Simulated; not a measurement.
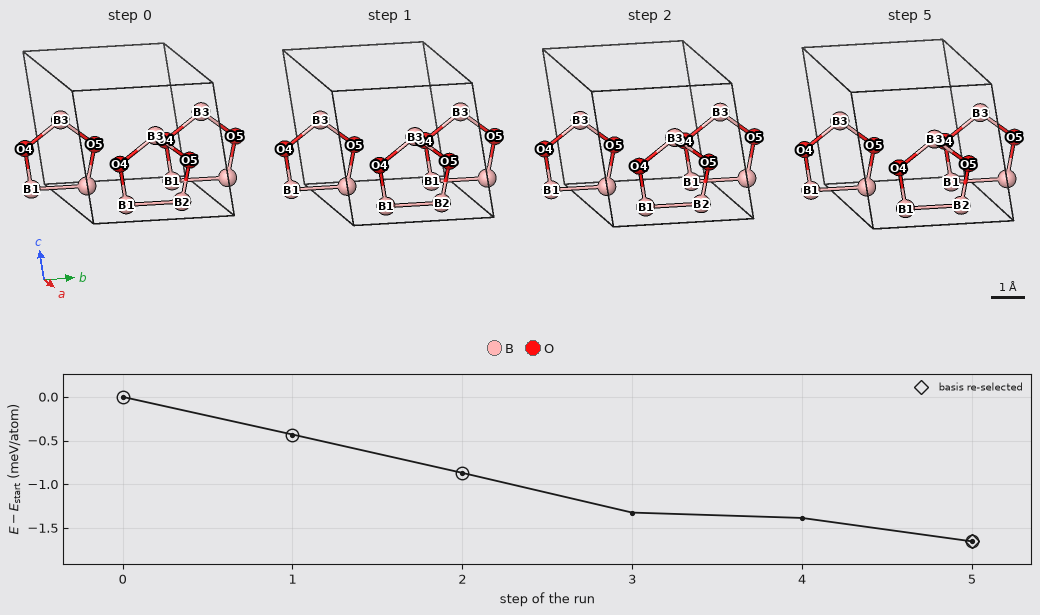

Frames of a relaxation of solid B3O2 (built on the random type) (coarse preliminary run), marked on the history of the run. A ball-and-stick model of the conventional cell (2 times the calculation's cell), seen slightly off an axis. Lengths and directions refer to the drawn axes.

Case: random cell with space group Cm (No. 8).

Method: DFT PBE, scalar-relativistic, plane waves, PAW.

Input file:
```yaml
crystal:
  lattice:
    - [2.932269749, -2.2662892013, 0.0]
    - [2.932269749, 2.2662892013, 0.0]
    - [-2.5571960563, 0.0, 3.6817187275]
  atoms:
    - { symbol: B, position: [0.52728282, 0.1320829176, 0.0731912571] }
    - { symbol: B, position: [0.1320829176, 0.52728282, 0.0731912571] }
    - { symbol: B, position: [0.6172611134, 0.6172611134, 0.6685233755] }
    - { symbol: O, position: [0.7502424812, 0.2534652701, 0.4336693391] }
    - { symbol: O, position: [0.2534652701, 0.7502424812, 0.4336693391] }
basis:
  ecutwfc: 420
kpoints:
  mp_grid: { grid: [6, 6, 6] }
hamiltonian:
  xc: pbe
scf:
  occupations: { method: gaussian, width: 0.1 }
  lower_state_search: "off"
output:
  forces: true
  stress: true
  eigenvalues: true
relax:
  adjacent_minimum: "off"
  f_tol: 0.04
  max_steps: 70
  cell: { stress_tol: 0.4 }
```

Run as
```bash
dft run input.yaml --threads 1 --pin off --max-ram 2560MiB --backend cpu --events-out ev --progress --plain --runs-dir out
```

### What happens along the run?

Over 4 accepted moves (5 points after the start) the energy falls by 1.7 meV per atom. The largest force component goes from 0.094 to 0.033 eV/Å. The pressure goes from −0.21 to 0.18 GPa. The SCF was repeated once at an unchanged geometry on a basis and grid sized afresh for the cell, which shifted the energy by 0.3 meV per atom at most. The largest moves relative to the cell, 0.018 Å, are those of B1, B2 and B3. B2 goes along [−3 1 2]. Largest moves by element: B 0.018 Å, O 0.009 Å. The volume changes by −0.4 %, with a 5.865 → 5.822 Å (−0.7 %), b 4.533 → 4.522 Å (−0.2 %), c 4.483 → 4.617 Å (+3.0 %), β 124.8° → 126.7°. Near-neighbour distances that change, for instance: B3–O4 1.422 → 1.417 Å. The space group stays Cm (No. 8). Energy changes below include the shifts from bases selected anew. From step 0 to 1: energy −0.4 meV per atom. From step 1 to 2: volume −0.2 %, energy −0.4 meV per atom. From step 2 to 5: volume −0.3 %, energy −0.8 meV per atom.

The PBE cell relaxation behind this (5 atoms in its input) needed 16 s on one thread of Intel Xeon 6975P-C (Granite Rapids), with a peak memory of 0.4 GiB. The host was shared with other jobs. The program was a development build.
